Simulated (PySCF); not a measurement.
# Two runs on C4H3F

System: C4H3F, SMILES FC=C1C=C1.
Method of run 1: TDDFT wB97X-D/def2-SVPD, vertical, gas phase, core orbitals frozen in the response (PySCF 2.14.0).

The geometry comes from this level: PBE0-D3(BJ)/def2-SVP. Text and figures count atoms from 1; the logs count them from 0 in places.

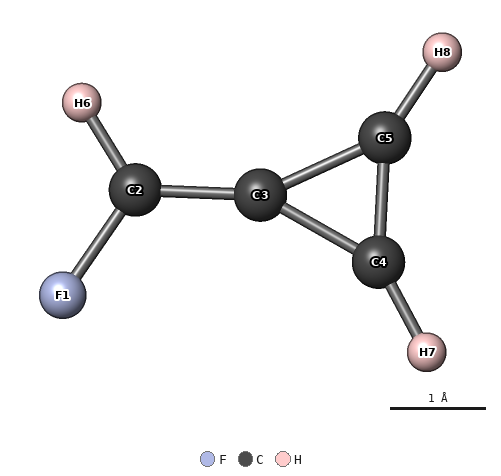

Fig. 1: The input geometry (ball-and-stick view, seen on its broad side; atoms are numbered from 1 in the order of the input).

**The input, run 1**
```
{"job": {"kind": "uv", "xc": "wB97X-D", "basis": "def2-SVPD", "ip": true}, "charge": 0, "multiplicity": 1}
F      1.895199     0.864102     1.245044
C      1.094203    -0.172300     0.929596
C      0.088787    -0.042647     0.077728
C     -0.733251     0.717592    -0.833530
C     -1.033854    -0.553637    -0.669136
H      1.355849    -1.102592     1.436440
H     -0.941293     1.671595    -1.311130
H     -1.667135    -1.401916    -0.918597
```

The first line tells a small driver script what to run in PySCF; the rest is the geometry in Å.

Command:
```bash
OMP_NUM_THREADS=1 python <driver script> task.json out
```

Hardware: 1 CPU thread, shared host.

**Output (run 1)**
```
coarse grid: 7296 points
cycle   1  E = -253.5928349357  dE =  9.799e-01  |g| = 4.137e-01  |ddm| = 4.595e+00
cycle   2  E = -253.6045073610  dE = -1.167e-02  |g| = 4.257e-01  |ddm| = 8.433e-01
cycle   3  E = -253.6319983088  dE = -2.749e-02  |g| = 4.771e-02  |ddm| = 3.275e-01
cycle   4  E = -253.6324210215  dE = -4.227e-04  |g| = 1.797e-02  |ddm| = 9.108e-02
cycle   5  E = -253.6324991858  dE = -7.816e-05  |g| = 6.072e-03  |ddm| = 4.241e-02
cycle   6  E = -253.6325087683  dE = -9.582e-06  |g| = 9.828e-04  |ddm| = 1.441e-02
final grid: 72552 points
cycle   7  E = -253.6708999057  dE = -8.729e-05  |g| = 5.152e-03  |ddm| = 1.243e-01
cycle   8  E = -253.6709005055  dE = -5.998e-07  |g| = 5.743e-03  |ddm| = 1.682e-02
cycle   9  E = -253.6709056736  dE = -5.168e-06  |g| = 3.733e-04  |ddm| = 4.598e-03
cycle  10  E = -253.6709057422  dE = -6.855e-08  |g| = 2.250e-04  |ddm| = 2.057e-03
cycle  11  E = -253.6709057566  dE = -1.441e-08  |g| = 4.339e-05  |ddm| = 4.274e-04
cycle  12  E = -253.6709057580  dE = -1.402e-09  |g| = 1.874e-05  |ddm| = 2.093e-04
cycle  13  E = -253.6709057581  dE = -1.555e-10  |g| = 6.826e-06  |ddm| = 6.105e-05
converged SCF energy = -253.6709057581

Static polarisability (au): isotropic 46.555, principal 30.744 44.636 64.284

Singlet excitations
state   eV       nm        f      main configurations
  1   4.2709    290.3   0.01448   H->L 0.99
  2   5.9917    206.9   0.00456   H->L+1 0.52, H->L+3 0.27, H->L+2 0.15
  3   6.4002    193.7   0.00115   H->L+2 0.56, H->L+1 0.22, H->L+5 0.11
  4   6.7934    182.5   0.00318   H-1->L 0.81, H->L+3 0.11
  5   6.8452    181.1   0.01524   H->L+3 0.57, H->L+1 0.19, H-1->L 0.14
  6   7.2197    171.7   0.00054   H->L+5 0.75, H->L+2 0.13
  7   7.2636    170.7   0.50238   H->L+4 0.95
  8   7.8988    157.0   0.00024   H-2->L 0.47, H-4->L 0.47
  9   8.0254    154.5   0.00115   H->L+7 0.48, H->L+6 0.19, H->L+8 0.14
 10   8.3530    148.4   0.01492   H->L+6 0.70, H->L+8 0.12, H->L+7 0.09

Triplet excitations (Tamm-Dancoff, eV): 3.2629 4.6628 5.8571 6.2627
Vertical ionisation energy (delta-SCF) = 8.2281 eV
```

Run 2 used a changed input.

**The two runs side by side**

```tsv
quantity	run 1	run 2
outcome	converged	converged
total energy (hartree)	−253.670906	−253.594026
HOMO (eV)	−7.79	−8.59
LUMO (eV)	1.06	1.59
dipole moment (D)	3.27	3.29
lowest excitation (eV)	4.27	4.76
SCF iterations	13	12
strongest computed line (eV)	7.26	7.36
basis functions	127	127
wall time (shared host)	17 s	21 s
```

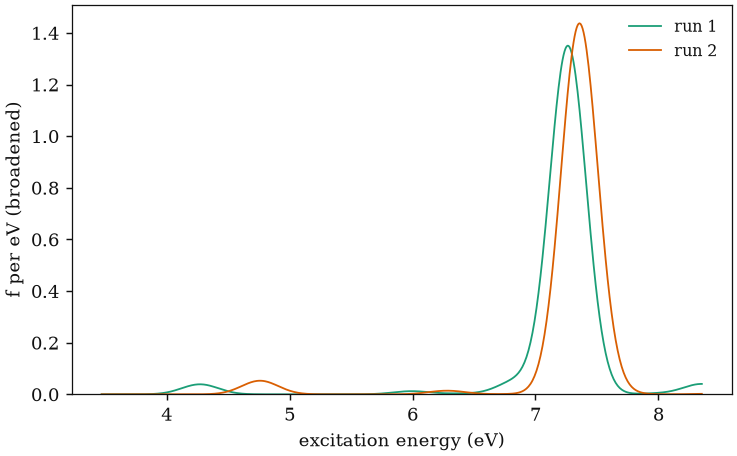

Fig. 2: Absorption of the two runs from their computed states, each broadened by a Gaussian of 0.35 eV full width; the range ends where the shorter list of states ends.

What was changed in the input?

The change (lines with − go, lines with + come):
```diff
-"xc": "wB97X-D"
+"xc": "LC-wPBE"
```

The total energies belong to different methods, so their difference says nothing on which is more stable or more accurate. The HOMO goes from −7.79 to −8.59 eV. The LUMO goes from 1.06 to 1.59 eV. The lowest excitation goes from 4.27 to 4.76 eV. The strongest computed line goes from 7.26 to 7.36 eV (the strongest in each run, whichever transition that is). The functional changes from wB97X-D to LC-wPBE. The SCF takes 12 iterations against 13.

**Output (run 2)**
```
coarse grid: 7296 points
cycle   1  E = -253.4990082993  dE =  1.065e+00  |g| = 4.393e-01  |ddm| = 4.675e+00
cycle   2  E = -253.5203865957  dE = -2.138e-02  |g| = 4.128e-01  |ddm| = 8.673e-01
cycle   3  E = -253.5461346948  dE = -2.575e-02  |g| = 5.568e-02  |ddm| = 3.261e-01
cycle   4  E = -253.5467742270  dE = -6.395e-04  |g| = 1.723e-02  |ddm| = 1.103e-01
cycle   5  E = -253.5468533190  dE = -7.909e-05  |g| = 6.100e-03  |ddm| = 5.397e-02
cycle   6  E = -253.5468606152  dE = -7.296e-06  |g| = 1.036e-03  |ddm| = 1.515e-02
final grid: 72552 points
cycle   7  E = -253.5940135833  dE = -1.362e-05  |g| = 8.646e-03  |ddm| = 5.554e-02
cycle   8  E = -253.5940115927  dE =  1.991e-06  |g| = 9.750e-03  |ddm| = 1.530e-02
cycle   9  E = -253.5940264365  dE = -1.484e-05  |g| = 2.946e-04  |ddm| = 6.310e-03
cycle  10  E = -253.5940264712  dE = -3.474e-08  |g| = 1.053e-04  |ddm| = 1.090e-03
cycle  11  E = -253.5940264754  dE = -4.226e-09  |g| = 3.603e-05  |ddm| = 4.162e-04
cycle  12  E = -253.5940264759  dE = -4.580e-10  |g| = 1.222e-05  |ddm| = 1.068e-04
converged SCF energy = -253.5940264759

Static polarisability (au): isotropic 45.436, principal 29.634 43.616 63.058

Singlet excitations
state   eV       nm        f      main configurations
  1   4.7590    260.5   0.01964   H->L 0.99
  2   6.2809    197.4   0.00526   H->L+1 0.34, H->L+3 0.34, H->L+2 0.15
  3   6.7661    183.2   0.00025   H->L+2 0.32, H->L+1 0.31, H->L+5 0.15
  4   6.8829    180.1   0.00014   H-1->L 0.89
  5   7.3256    169.2   0.01619   H->L+3 0.53, H->L+1 0.21, H->L+2 0.18
  6   7.3587    168.5   0.51901   H->L+4 0.95
  7   7.6266    162.6   0.00301   H->L+5 0.56, H->L+2 0.18, H->L+1 0.09
  8   7.9142    156.7   0.00003   H-4->L 0.59, H-2->L 0.34
  9   8.3990    147.6   0.00056   H->L+8 0.36, H->L+7 0.18, H->L+5 0.15
 10   8.7705    141.4   0.00947   H->L+6 0.63, H->L+8 0.14

Triplet excitations (Tamm-Dancoff, eV): 3.3754 4.4214 5.9744 6.3591
Vertical ionisation energy (delta-SCF) = 8.3064 eV
```

Hardware used for the timed runs behind this: one thread of Arm Neoverse V1. The machines were shared with other jobs.
